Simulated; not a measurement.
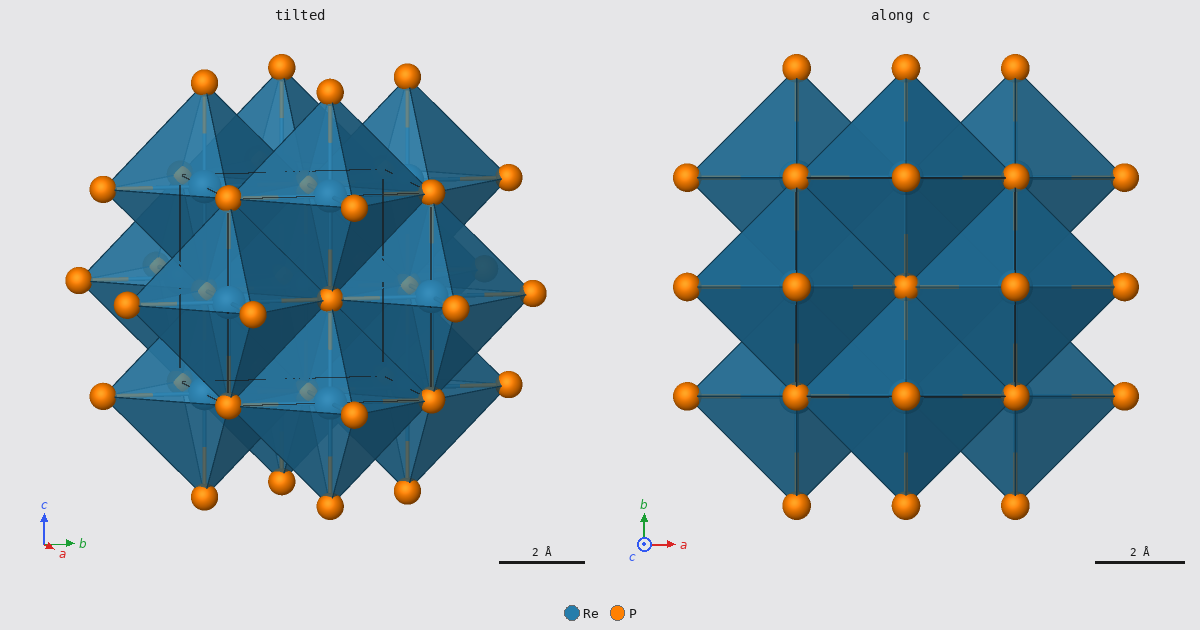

A polyhedral rendering, viewed slightly off an axis and along the c axis. One conventional unit cell is framed, with atoms on its boundary repeated. A few atoms beyond the faces are included.

ReP, rock salt (NaCl type), space group Fm-3m (No. 225), a = 4.916 Å, b = 4.916 Å, c = 4.916 Å, α = 90.00°, β = 90.00°, γ = 90.00°. Provenance: a structure type filled with these elements by a generator (whether the compound takes this form wasn't checked). Earlier steps of the study, as a rule a relaxation of our own, may have changed the cell and positions, so they can lie some per cent off the listed ones. An electronic-structure calculation with the program was run on it.

This one geometry was computed with an electronic-structure code (DFT, plane waves, PAW) at five levels of theory: PBE with spin-orbit coupling, r2SCAN, LDA, PBEsol and PBE.

> Which level gives the highest pressure at this volume, and what does that say about its equilibrium volume?

Highest: PBE with spin-orbit coupling (1.3 GPa), which points to the largest equilibrium volume. Lowest, with the smallest volume: LDA (-9.9 GPa). Levels within 0.5 GPa of each other can't be told apart.

> How does the band gap change with the level of theory?

All levels give a metal.

> Collect the results in a table.

| level | cutoff (eV) | k-mesh of the run's cell | gap (eV) | pressure (GPa) |
| --- | --- | --- | --- | --- |
| PBE with spin-orbit coupling | 420 | 12×12×12 | metal | 1.3 |
| r2SCAN | 500 | 12×12×12 | metal | -3.3 |
| LDA | 420 | 12×12×12 | metal | -9.9 |
| PBEsol | 420 | 12×12×12 | metal | -6.5 |
| PBE | 420 | 12×12×12 | metal | 0.0 |

Gaps are taken on the k-mesh, the band path or extra points of each run.

Wall times with 2 atoms in the input: LDA single point, 0.96 s; PBEsol single point, 0.99 s; r2SCAN single point, 2.6 s; PBE single point with spin-orbit coupling, 6.6 s; PBE single point, 8.9 s. They ran on 2 threads of Arm Neoverse V2. Launch command: `dft run input.yaml --threads 2 --pin off --max-ram 2662MiB --backend cpu --events-out ev --progress --plain --runs-dir out`. Each time covers all that its run computed. The hosts were shared with other jobs. The program was a development build.
